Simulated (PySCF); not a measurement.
**C8H8O: NMR shielding calculation**

The run: NMR shielding calculation of C8H8O. Method and program: GIAO wB97X-D/pcSseg-1 NMR shielding, non-relativistic, IEF-PCM chloroform (PySCF 2.14.0).

The geometry comes from this level: PBE0-D3(BJ)/def2-SVP. Figures and captions count atoms from 1; the log counts them from 0 in places.

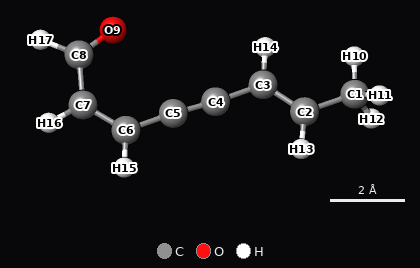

Fig. 1: The structure as given in the input (ball-and-stick view, seen at a tilt; atoms are numbered from 1 in the order of the input). Bond lengths as drawn: C–C 1.22 to 1.49 Å, C–H 1.09 to 1.12 Å and C–O 1.21 Å.

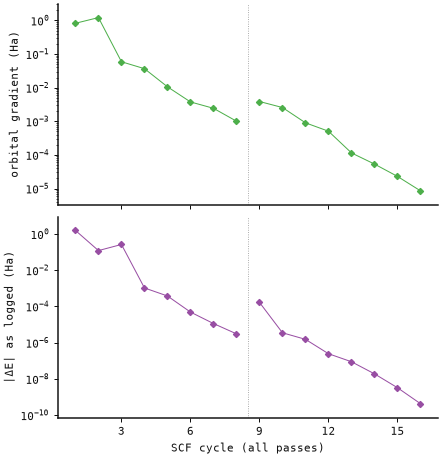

Fig. 2: Convergence of the self-consistent field: orbital gradient and size of the energy change against the SCF cycle. The dotted line marks the change from a coarse to the final integration grid. The first 8 cycles use a coarse grid, the final grid takes over at cycle 9, and the field converges after 16 cycles in all.

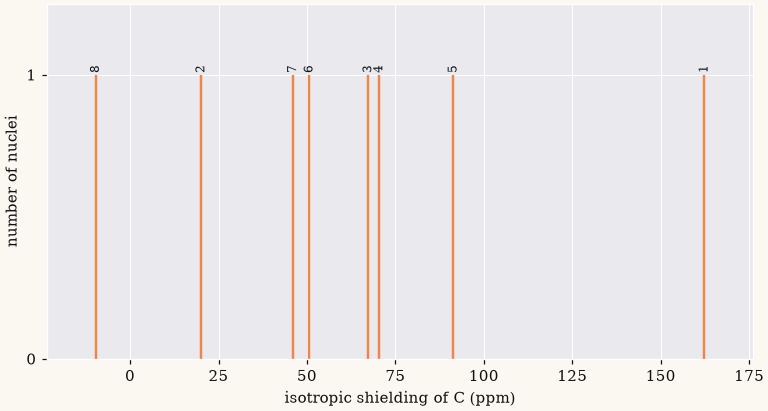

Fig. 3: Isotropic shieldings of the carbon nuclei in this fixed geometry, labelled by atom number; shielding grows to the right, so chemical shift grows to the left. The least shielded is C8 (−9.7 ppm), the most shielded C1 (162.3 ppm).

The input that produced these results follows, with the program's output.

**Input file**
```
{"job": {"xc": "wB97X-D", "basis": "pcSseg-1", "solvent": "chloroform", "kind": "nmr", "pop": false}, "charge": 0, "multiplicity": 1}
C      3.824905     0.801780     0.289834
C      2.556094     0.032237     0.214422
C      1.330195     0.583055     0.105353
C      0.130986    -0.160415     0.032144
C     -0.950686    -0.725102    -0.037101
C     -2.146096    -1.461825    -0.107830
C     -3.402975    -0.963407    -0.229854
C     -3.721226     0.467534    -0.313800
O     -2.911267     1.363943    -0.290470
H      3.650010     1.886620     0.251473
H      4.370729     0.569313     1.220204
H      4.499909     0.528199    -0.539163
H      2.629412    -1.061377     0.250147
H      1.228018     1.675473     0.067014
H     -2.032891    -2.551712    -0.055424
H     -4.243050    -1.662086    -0.269235
H     -4.815504     0.691349    -0.405187
```

The first line tells a small driver script what to run in PySCF; the rest is the geometry in Å.

Command:
```bash
OMP_NUM_THREADS=1 python <driver script> task.json out
```

**Output**
```
coarse grid: 14736 points
cycle   1  E = -384.3909763646  dE =  1.571e+00  |g| = 8.231e-01  |ddm| = 4.087e+00
cycle   2  E = -384.2698076210  dE =  1.212e-01  |g| = 1.215e+00  |ddm| = 1.797e+00
cycle   3  E = -384.5337439513  dE = -2.639e-01  |g| = 5.904e-02  |ddm| = 1.130e+00
cycle   4  E = -384.5347916179  dE = -1.048e-03  |g| = 3.673e-02  |ddm| = 9.561e-02
cycle   5  E = -384.5351690164  dE = -3.774e-04  |g| = 1.062e-02  |ddm| = 4.023e-02
cycle   6  E = -384.5352178078  dE = -4.879e-05  |g| = 3.767e-03  |ddm| = 1.818e-02
cycle   7  E = -384.5352291646  dE = -1.136e-05  |g| = 2.435e-03  |ddm| = 9.506e-03
cycle   8  E = -384.5352322275  dE = -3.063e-06  |g| = 1.008e-03  |ddm| = 4.596e-03
final grid: 143848 points
cycle   9  E = -384.6045169837  dE = -1.671e-04  |g| = 3.879e-03  |ddm| = 1.178e-01
cycle  10  E = -384.6045204882  dE = -3.504e-06  |g| = 2.568e-03  |ddm| = 1.289e-02
cycle  11  E = -384.6045220094  dE = -1.521e-06  |g| = 9.006e-04  |ddm| = 2.560e-03
cycle  12  E = -384.6045222539  dE = -2.445e-07  |g| = 5.072e-04  |ddm| = 1.574e-03
cycle  13  E = -384.6045223420  dE = -8.810e-08  |g| = 1.146e-04  |ddm| = 5.817e-04
cycle  14  E = -384.6045223609  dE = -1.892e-08  |g| = 5.339e-05  |ddm| = 4.340e-04
cycle  15  E = -384.6045223641  dE = -3.241e-09  |g| = 2.295e-05  |ddm| = 1.767e-04
cycle  16  E = -384.6045223645  dE = -4.261e-10  |g| = 8.538e-06  |ddm| = 6.187e-05
converged SCF energy = -384.6045223645

GIAO shielding tensors (ppm)
atom      isotropic    diamagn.    paramagn.     s11        s22        s33       span
  0 C      162.344     245.989     -83.645    146.828    157.438    182.766     35.938
  1 C       20.102     258.516    -238.414   -109.517     15.036    154.787    264.305
  2 C       67.321     264.010    -196.689    -39.636     93.766    147.833    187.469
  3 C       70.409     258.767    -188.358      6.357     14.400    190.470    184.113
  4 C       91.415     259.025    -167.610     14.128     24.491    235.627    221.500
  5 C       50.691     260.167    -209.476    -55.922     41.779    166.217    222.139
  6 C       46.039     262.015    -215.976    -71.430     65.487    144.061    215.491
  7 C       -9.696     239.973    -249.669    -96.996    -30.219     98.128    195.124
  8 O     -308.880     414.363    -723.243   -924.097   -394.766    392.223   1316.321
  9 H       29.325      27.877       1.448     25.682     28.799     33.493      7.811
 10 H       29.233      25.598       3.635     25.675     26.924     35.099      9.424
 11 H       29.230      25.643       3.587     25.680     26.911     35.098      9.418
 12 H       24.513      33.493      -8.980     21.615     23.239     28.684      7.069
 13 H       25.244      33.599      -8.354     22.252     24.953     28.528      6.276
 14 H       24.959      30.815      -5.856     21.600     25.287     27.991      6.391
 15 H       24.808      29.476      -4.668     21.507     24.691     28.226      6.719
 16 H       21.833      24.012      -2.179     19.492     21.952     24.055      4.563
```

**Results in brief**

```tsv
quantity	value
outcome	converged
total energy	−384.604522 hartree
HOMO	−8.30 eV
LUMO	−0.85 eV
dipole moment	3.07 D
isotropic shielding, C	−9.7 to 162.3 ppm
isotropic shielding, O	−308.9 ppm
isotropic shielding, H	21.8 to 29.3 ppm
hardware	1 CPU thread, shared host
wall time	44 s
peak memory	1.5 GiB
```

Hardware: one thread of Intel Xeon at 2.7 GHz. The machine was shared with other jobs.
